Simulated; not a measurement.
Nudged elastic band of PtC$_{18}$ (part 2 of 2)

PtC$_{18}$ (slab, 19 atoms in the cell); DFT PBEsol, scalar-relativistic, plane waves, PAW, no spin polarisation; cutoff 420 eV, 2×2×1 k-mesh, Gaussian smearing of 0.02 eV. One setting was made poor on purpose. It belongs to a series of runs on one base structure; here: band between the two ends.

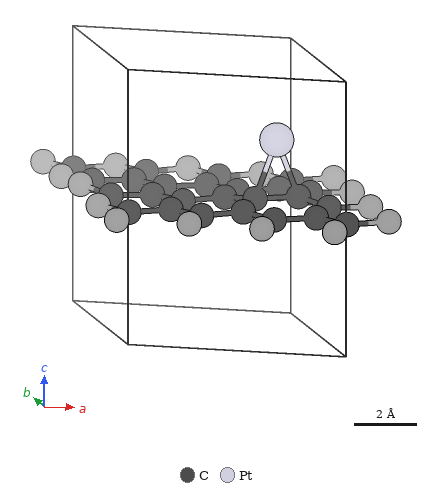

Figure 1. The structure as given in the input (ball-and-stick view of the cell of the calculation, with the vacuum cut short, seen slightly off an axis; neighbours outside the cell are drawn fainter).

**Output, continued**
```
  k-point 1: bands = ["-97.5072", "-52.3011", "-51.6404", "-51.4741", "-19.4388", "-19.2472", "-18.0815", "-17.9842", "-15.6861", "-15.5536", "-15.5267", "-15.4514", "-14.6878", "-13.7680", "-11.9960", "-11.9225", "-11.8260", "-11.7943", "-8.6895", "-8.6835", "-8.5247", "-8.4486", "-8.2740", "-8.1880", "-7.8186", "-7.3323", "-6.9989", "-6.9242", "-6.8805", "-6.1735", "-5.9358", "-5.8796", "-5.7521", "-4.7364", "-4.5471", "-4.1299", "-3.8150", "-3.4222", "-3.0996", "-2.8765", "-2.0139", "-1.9155", "-1.8422", "-1.4953", "-1.2706", "-0.0080", "1.3246", "2.0364", "2.0994", "2.1588", "2.2499", "3.3206", "4.1744", "4.3550", "4.6110", "4.9011", "5.2965", "5.2996", "5.8073", "5.9836", "6.2148", "6.2596", "6.8531", "6.9151"]
  k-point 2: bands = ["-97.5072", "-52.3011", "-51.6404", "-51.4741", "-19.4389", "-19.2470", "-18.0821", "-17.9839", "-15.6870", "-15.5532", "-15.5252", "-15.4523", "-14.6891", "-13.7648", "-11.9981", "-11.9228", "-11.8263", "-11.7944", "-8.6899", "-8.6844", "-8.5243", "-8.4468", "-8.2782", "-8.1913", "-7.8162", "-7.3317", "-6.9940", "-6.9236", "-6.8790", "-6.1741", "-5.9398", "-5.8761", "-5.7464", "-4.7385", "-4.5522", "-4.1273", "-3.8157", "-3.4219", "-3.1011", "-2.8781", "-2.0136", "-1.9154", "-1.8444", "-1.4952", "-1.2707", "-0.0066", "1.3277", "2.0351", "2.0991", "2.1604", "2.2497", "3.3182", "4.1743", "4.3557", "4.6110", "4.9002", "5.2964", "5.2994", "5.8079", "5.9808", "6.2152", "6.2608", "6.8521", "6.9155"]
  k-point 3: bands = ["-97.5072", "-52.3011", "-51.6404", "-51.4741", "-19.4453", "-19.2384", "-18.0809", "-17.9866", "-15.7146", "-15.5456", "-15.5109", "-15.4477", "-14.7287", "-13.6882", "-11.9898", "-11.9604", "-11.8079", "-11.8061", "-8.8384", "-8.6303", "-8.5227", "-8.4364", "-8.2944", "-8.2707", "-7.8012", "-7.3067", "-6.9340", "-6.8789", "-6.8246", "-6.1020", "-5.9968", "-5.8581", "-5.6653", "-4.8098", "-4.6319", "-4.1452", "-3.6925", "-3.4648", "-3.1126", "-2.9086", "-2.1370", "-1.9152", "-1.7915", "-1.4330", "-1.3633", "0.0705", "1.3300", "2.0623", "2.1362", "2.1812", "2.2379", "3.2542", "4.1713", "4.4235", "4.5804", "4.8779", "5.2870", "5.2980", "5.8440", "5.9529", "6.2580", "6.2598", "6.8474", "6.9251"]
this run last wrote the band of iteration 22 to [file]
--- NEB band (5 images, 22 band iterations, 422 SCF iterations) ---
  forward barrier  = 0.175064 eV
  backward barrier = 0.175064 eV
  lagrangian_above_aufbau_ev (what the smearing adds, to first order; not taken off the barriers): saddle image -0.000000 eV, end points -0.000000 and -0.000000 eV
  climbing image's point = of an order that was not read
  energies are F+E_penalty+E_count in eV, relative to image 0
  image     s (Å)  Δ vs image 0  max|band force component| (eV/Å)
      0    0.0000      0.000000                                 —
  *   1    0.6352      0.175064                          2.611e-2
      2    1.2603      0.000403                          3.217e-2
      3    1.8855      0.175013                          2.283e-2
      4    2.5095     -0.000000                                 —
  climbing-image geometry (image 1):
  cell:  # Å, volume = 568.7750 Å³
    - [7.398, 0.0, 0.0]
    - [-3.699, 6.406856, 0.0]
    - [0.0, 0.0, 12.0]
  atoms:
    - { symbol: C, position: [0.0030277431399196785, -0.0025007163167823725, 0.08047282222278052] }
    - { symbol: C, position: [0.22483113904716467, 0.10936979263396981, 0.08293915137810026] }
    - { symbol: C, position: [0.005401159867518018, 0.328718001298901, 0.08158012271337628] }
    - { symbol: C, position: [0.22557202945306046, 0.4424879655666543, 0.07925801023694626] }
    - { symbol: C, position: [0.004048481183757224, 0.6670760045222477, 0.09281800083122774] }
    - { symbol: C, position: [0.22633981182081866, 0.7770914273677448, 0.08570939362699216] }
    - { symbol: C, position: [0.33638794663788574, -0.002286293231990994, 0.08479676230313217] }
    - { symbol: C, position: [0.5571430988444038, 0.10791045410284543, 0.08632265448885149] }
    - { symbol: C, position: [0.33662602399884145, 0.3311216224251427, 0.08081248622054796] }
    - { symbol: C, position: [0.5572633928703279, 0.44349336936577377, 0.08283439881407781] }
    - { symbol: C, position: [0.3361274573244335, 0.6647313062737602, 0.08061658356552281] }
    - { symbol: C, position: [0.557855271953073, 0.7763417414488034, 0.07816571891189708] }
    - { symbol: C, position: [0.6694159107139761, -0.0020065718423750824, 0.08099728793042978] }
    - { symbol: C, position: [0.8917017105381985, 0.1086185189499693, 0.07932815902348707] }
    - { symbol: C, position: [0.6670775772829232, 0.3301175988509532, 0.09319667956637136] }
    - { symbol: C, position: [0.8931582385888801, 0.4409675431204073, 0.09166325669507996] }
    - { symbol: C, position: [0.6693211392689847, 0.6648231253796745, 0.07843177873405423] }
    - { symbol: C, position: [0.8906848622113244, 0.7769460680539589, 0.08243999809390533] }
    - { symbol: Pt, position: [0.8638610527545086, 0.47261555953034184, 0.25511615464321974] }
```

**The last band as extended XYZ (Å, eV, eV/Å)**
```
19
Lattice="7.3980 0.0000 0.0000 -3.6990 6.4069 0.0000 0.0000 0.0000 12.0000" Properties=species:S:1:pos:R:3:forces:R:3 image=0 energy=-16819.70872
C     0.0325   -0.0100    0.9422    0.0003  -0.0002   0.0023
C     1.2601    0.6988    0.9671   -0.0014  -0.0011  -0.0006
C    -1.1814    2.1186    1.0234   -0.0003   0.0006   0.0016
C     0.0250    2.8336    0.9699   -0.0010   0.0016  -0.0018
C    -2.4300    4.2814    1.0235   -0.0017   0.0002   0.0007
C    -1.2077    4.9687    0.9700    0.0025  -0.0018  -0.0022
C     2.4975   -0.0102    0.9700   -0.0018   0.0024  -0.0012
C     3.7199    0.6771    1.0236    0.0008  -0.0009   0.0005
C     1.2647    2.1249    0.9699    0.0028  -0.0016  -0.0011
C     2.4712    2.8398    1.0235   -0.0003   0.0009   0.0011
C     0.0297    4.2597    0.9671    0.0023   0.0007  -0.0001
C     1.2574    4.9684    0.9422   -0.0014   0.0007   0.0024
C     4.9642   -0.0139    0.9589    0.0019   0.0000   0.0001
C     6.1929    0.6955    0.9589   -0.0018  -0.0012  -0.0008
C     3.7108    2.1137    1.1797   -0.0030  -0.0002  -0.0020
C     4.9770    2.8448    1.1795    0.0023  -0.0002  -0.0013
C     2.4950    4.2629    0.9589    0.0017   0.0005  -0.0009
C     3.7237    4.9723    0.9588   -0.0016  -0.0003   0.0005
Pt    4.3442    2.4793    3.1030   -0.0003  -0.0001   0.0025
19
Lattice="7.3980 0.0000 0.0000 -3.6990 6.4069 0.0000 0.0000 0.0000 12.0000" Properties=species:S:1:pos:R:3:forces:R:3 image=1 energy=-16819.53366
C     0.0316   -0.0160    0.9657    0.0075   0.0083   0.0079
C     1.2587    0.7007    0.9953   -0.0016  -0.0136   0.0133
C    -1.1760    2.1060    0.9790   -0.0102   0.0012  -0.0110
C     0.0320    2.8350    0.9511    0.0049   0.0006  -0.0138
C    -2.4376    4.2739    1.1138   -0.0073  -0.0063  -0.0009
C    -1.2000    4.9787    1.0285   -0.0047  -0.0002   0.0266
C     2.4971   -0.0146    1.0176    0.0083   0.0166   0.0185
C     3.7226    0.6914    1.0359   -0.0027  -0.0195  -0.0106
C     1.2655    2.1214    0.9698    0.0010   0.0023  -0.0123
C     2.4822    2.8414    0.9940   -0.0113   0.0052  -0.0111
C     0.0278    4.2588    0.9674    0.0208  -0.0037   0.0106
C     1.2553    4.9739    0.9380   -0.0061  -0.0068   0.0099
C     4.9598   -0.0129    0.9720   -0.0006   0.0077  -0.0087
C     6.1950    0.6959    0.9519   -0.0009  -0.0035  -0.0107
C     3.7139    2.1150    1.1184    0.0122   0.0008  -0.0110
C     4.9764    2.8252    1.1000   -0.0006   0.0024  -0.0005
C     2.4925    4.2594    0.9412    0.0010  -0.0086   0.0035
C     3.7154    4.9778    0.9893    0.0078   0.0000   0.0037
Pt    4.6426    3.0280    3.0614   -0.0173   0.0169  -0.0034
19
Lattice="7.3980 0.0000 0.0000 -3.6990 6.4069 0.0000 0.0000 0.0000 12.0000" Properties=species:S:1:pos:R:3:forces:R:3 image=2 energy=-16819.70832
C     0.0286   -0.0162    0.9661   -0.0037  -0.0104   0.0170
C     1.2613    0.7008    0.9702   -0.0046   0.0030  -0.0200
C    -1.1892    2.1054    1.0193   -0.0020  -0.0180   0.0162
C     0.0315    2.8372    0.9571   -0.0019   0.0144   0.0062
C    -2.4380    4.2783    1.1777    0.0008  -0.0310  -0.0127
C    -1.1888    4.9882    1.0240   -0.0127   0.0070   0.0134
C     2.4938   -0.0163    0.9754    0.0239   0.0146  -0.0207
C     3.7278    0.7031    0.9753   -0.0232  -0.0133  -0.0176
C     1.2611    2.1183    0.9448    0.0147  -0.0009  -0.0164
C     2.4913    2.8372    0.9591   -0.0201   0.0103   0.0060
C     0.0314    4.2561    0.9593    0.0204  -0.0094   0.0039
C     1.2614    4.9751    0.9451   -0.0143   0.0017  -0.0168
C     4.9602   -0.0142    0.9704    0.0050  -0.0021  -0.0188
C     6.1928    0.7029    0.9663    0.0040   0.0114   0.0181
C     3.7115    2.1054    1.0238    0.0131  -0.0057   0.0209
C     4.9605    2.8154    1.1786    0.0006   0.0328  -0.0097
C     2.4910    4.2562    0.9573    0.0025  -0.0135   0.0061
C     3.7115    4.9881    1.0192    0.0029   0.0188   0.0141
Pt    4.9635    3.5519    3.1010   -0.0054  -0.0098   0.0106
19
Lattice="7.3980 0.0000 0.0000 -3.6990 6.4069 0.0000 0.0000 0.0000 12.0000" Properties=species:S:1:pos:R:3:forces:R:3 image=3 energy=-16819.53371
C     0.0267   -0.0088    0.9521    0.0004   0.0021  -0.0097
C     1.2617    0.6996    0.9721   -0.0004  -0.0089  -0.0067
C    -1.1926    2.1161    0.9887   -0.0084  -0.0012  -0.0001
C     0.0300    2.8340    0.9412   -0.0028   0.0072   0.0035
C    -2.4543    4.2676    1.1001   -0.0007  -0.0050  -0.0010
C    -1.1915    4.9779    1.1216   -0.0130  -0.0018  -0.0029
C     2.4993   -0.0043    1.0373    0.0023   0.0180  -0.0051
C     3.7243    0.7010    1.0175   -0.0099  -0.0176   0.0186
C     1.2674    2.1199    0.9380    0.0058   0.0048   0.0100
C     2.4949    2.8347    0.9672   -0.0217   0.0027   0.0087
C     0.0406    4.2525    0.9945    0.0111  -0.0071  -0.0075
C     1.2568    4.9722    0.9698   -0.0019  -0.0037  -0.0111
C     4.9629   -0.0139    0.9952    0.0012   0.0115   0.0133
C     6.1901    0.7025    0.9657   -0.0085  -0.0094   0.0067
C     3.7228    2.1153    1.0269    0.0044  -0.0014   0.0215
C     4.9597    2.8193    1.1105    0.0063   0.0048  -0.0089
C     2.4908    4.2589    0.9511   -0.0055  -0.0020  -0.0148
C     3.6983    4.9871    0.9791    0.0087  -0.0029  -0.0112
Pt    5.2837    4.0753    3.0615    0.0326   0.0099  -0.0034
19
Lattice="7.3980 0.0000 0.0000 -3.6990 6.4069 0.0000 0.0000 0.0000 12.0000" Properties=species:S:1:pos:R:3:forces:R:3 image=4 energy=-16819.70872
C     0.0290   -0.0083    0.9589    0.0018   0.0005  -0.0009
C     1.2577    0.7011    0.9588   -0.0017  -0.0003   0.0005
C    -1.2008    2.1217    0.9589    0.0019   0.0000   0.0001
C     0.0279    2.8311    0.9589   -0.0018  -0.0013  -0.0008
C    -2.4542    4.2493    1.1797   -0.0030  -0.0002  -0.0020
C    -1.1880    4.9804    1.1795    0.0023  -0.0002  -0.0013
C     2.5020    0.0101    1.0235   -0.0017   0.0002   0.0007
C     3.7243    0.6974    0.9700    0.0025  -0.0018  -0.0022
C     1.2655    2.1256    0.9422    0.0003  -0.0002   0.0023
C     2.4931    2.8344    0.9671   -0.0015  -0.0011  -0.0006
C     0.0516    4.2542    1.0234   -0.0003   0.0006   0.0016
C     1.2580    4.9692    0.9699   -0.0009   0.0016  -0.0018
C     4.9617   -0.0116    0.9671    0.0023   0.0007  -0.0001
C     6.1894    0.6972    0.9422   -0.0014   0.0007   0.0024
C     3.7305    2.1254    0.9700   -0.0018   0.0023  -0.0012
C     4.9529    2.8127    1.0236    0.0008  -0.0009   0.0005
C     2.4977    4.2605    0.9699    0.0028  -0.0015  -0.0011
C     3.7042    4.9754    1.0235   -0.0003   0.0009   0.0011
Pt    5.5772    4.6149    3.1030   -0.0003  -0.0001   0.0025
```

The run was set up as follows.

**The input**
```yaml
crystal:
  lattice:
    - [7.398, 0.0, 0.0]
    - [-3.699, 6.406856, 0.0]
    - [0.0, 0.0, 12.0]
  atoms:
    - { symbol: C, position: [0.00360544, -0.00156397, 0.07851269] }
    - { symbol: C, position: [0.22485749, 0.10906377, 0.08059141] }
    - { symbol: C, position: [0.00564717, 0.33067006, 0.08528455] }
    - { symbol: C, position: [0.22452155, 0.44227106, 0.08082426] }
    - { symbol: C, position: [0.0056515, 0.6682462, 0.08529135] }
    - { symbol: C, position: [0.22452252, 0.77552587, 0.08083252] }
    - { symbol: C, position: [0.33679168, -0.00159635, 0.08083227] }
    - { symbol: C, position: [0.55566578, 0.10568232, 0.08529845] }
    - { symbol: C, position: [0.33678423, 0.33165562, 0.08082648] }
    - { symbol: C, position: [0.55566191, 0.44324775, 0.08529438] }
    - { symbol: C, position: [0.33645212, 0.6648632, 0.0805884] }
    - { symbol: C, position: [0.55770716, 0.77548514, 0.07851392] }
    - { symbol: C, position: [0.66993324, -0.00216814, 0.07990642] }
    - { symbol: C, position: [0.89137993, 0.10855336, 0.07990583] }
    - { symbol: C, position: [0.66655603, 0.32990972, 0.09830655] }
    - { symbol: C, position: [0.8947631, 0.44401777, 0.09829483] }
    - { symbol: C, position: [0.66993192, 0.66536784, 0.07990831] }
    - { symbol: C, position: [0.89137888, 0.77609156, 0.07990216] }
    - { symbol: Pt, position: [0.78069908, 0.38698042, 0.25858464] }
basis:
  ecutwfc: 420.0
kpoints:
  mp_grid: { grid: [2, 2, 1] }
hamiltonian:
  xc: pbesol
scf:
  occupations: { method: gaussian, width: 0.02 }
  lower_state_search: "off"
neb:
  images: 3
  f_tol: 0.05
  max_iterations: 50
  order_check: false
  max_displacement: 0.5
  optimiser: fire
  final_atoms:
    - { symbol: C, position: [0.00326525, -0.00129883, 0.07990831] }
    - { symbol: C, position: [0.22471221, 0.10942489, 0.07990216] }
    - { symbol: C, position: [0.00326657, 0.33116519, 0.07990642] }
    - { symbol: C, position: [0.22471326, 0.44188669, 0.07990583] }
    - { symbol: C, position: [-0.00011064, 0.66324305, 0.09830655] }
    - { symbol: C, position: [0.22809643, 0.7773511, 0.09829483] }
    - { symbol: C, position: [0.33898483, 0.00157953, 0.08529135] }
    - { symbol: C, position: [0.55785585, 0.1088592, 0.08083252] }
    - { symbol: C, position: [0.33693877, 0.33176936, 0.07851269] }
    - { symbol: C, position: [0.55819082, 0.4423971, 0.08059141] }
    - { symbol: C, position: [0.3389805, 0.66400339, 0.08528455] }
    - { symbol: C, position: [0.55785488, 0.77560439, 0.08082426] }
    - { symbol: C, position: [0.66978545, -0.00180347, 0.0805884] }
    - { symbol: C, position: [0.89104049, 0.10881847, 0.07851392] }
    - { symbol: C, position: [0.67012501, 0.33173698, 0.08083227] }
    - { symbol: C, position: [0.88899911, 0.43901565, 0.08529845] }
    - { symbol: C, position: [0.67011756, 0.66498895, 0.08082648] }
    - { symbol: C, position: [0.88899524, 0.77658108, 0.08529438] }
    - { symbol: Pt, position: [1.11403241, 0.72031375, 0.25858464] }
```

Command:
```bash
dft run input.yaml --threads 1 --pin off --max-ram 3072MiB --backend cpu --events-out ev --progress --plain --runs-dir out
```

**Summary**

```json
{"quantity": "outcome", "value": "converged"}
{"quantity": "highest image above the start", "value": "0.175 eV"}
{"quantity": "highest image above the end", "value": "0.175 eV"}
{"quantity": "electrons treated", "value": "90"}
{"quantity": "hardware", "value": "1 thread of Arm Neoverse V1, 24 GiB of memory available, shared host"}
{"quantity": "wall time", "value": "7.9 min"}
{"quantity": "peak memory", "value": "0.92 GiB"}
```

A deliberately poor setting: long steps. Spin–orbit coupling is left out, which matters for Pt. The k-point mesh may be coarse for a cell of this size, so the results may not be converged. Whether the highest image is a saddle point, and of what order, was not checked.
